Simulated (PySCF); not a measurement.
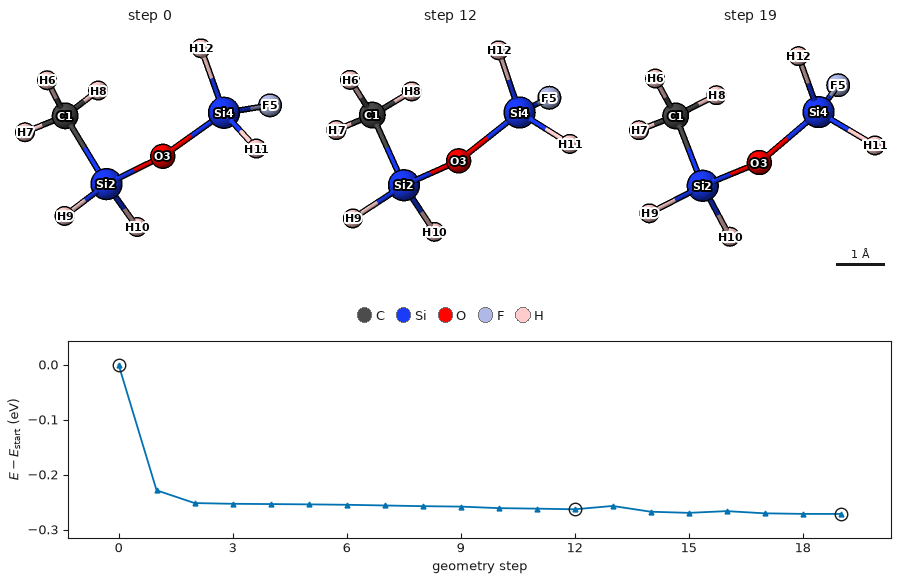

Frames of a relaxation of CH7FOSi2, marked on the history of the run. Style: ball-and-stick. Shown at a tilt.

The start comes from GFN2-xTB. Its atoms were then displaced at random by about 0.01 Å.

Method: PBE0-D3(BJ)/def2-SVP geometry optimisation, gas phase (PySCF). 

Question: Describe the path.

Answer: The largest move after the best rigid fit is that of F5, 0.83 Å. Largest moves by element: F 0.83 Å, H 0.63 Å, O 0.30 Å, C 0.22 Å, Si 0.15 Å. Among the contacts that change: Si4–H11 1.414 → 1.483 Å, Si2–O3 1.617 → 1.674 Å, Si2–H10 1.452 → 1.493 Å, Si2–H9 1.456 → 1.491 Å. Bond angles that change, for instance: Si2–O3–Si4 160.4° → 142.4°, H11–Si4–H12 119.9° → 112.6°, H9–Si2–H10 114.2° → 109.1°. Among other motions, groups turn about O3–Si4 by about 25°. The energy falls by 0.272 eV in 19 geometry steps. From step 0 to 12: F5 moves most (0.53 Å), energy −0.263 eV. From step 12 to 19: F5 moves most (0.35 Å), energy −0.008 eV.

```
step  E − E(0), eV
   0        0.0000
   1       -0.2286
   2       -0.2519
   3       -0.2532
   4       -0.2537
   5       -0.2542
   6       -0.2549
   7       -0.2562
   8       -0.2575
   9       -0.2583
  10       -0.2611
  11       -0.2620
  12       -0.2632
  13       -0.2571
  14       -0.2676
  15       -0.2697
  16       -0.2665
  17       -0.2705
  18       -0.2715
  19       -0.2716
```

Timing: the PBE0-D3(BJ)/def2-SVP geometry optimisation behind this (12 atoms in its input) needed 98 s of wall time on one thread of Arm Neoverse V1, with a peak memory of 0.46 GiB. The host was shared with other jobs.
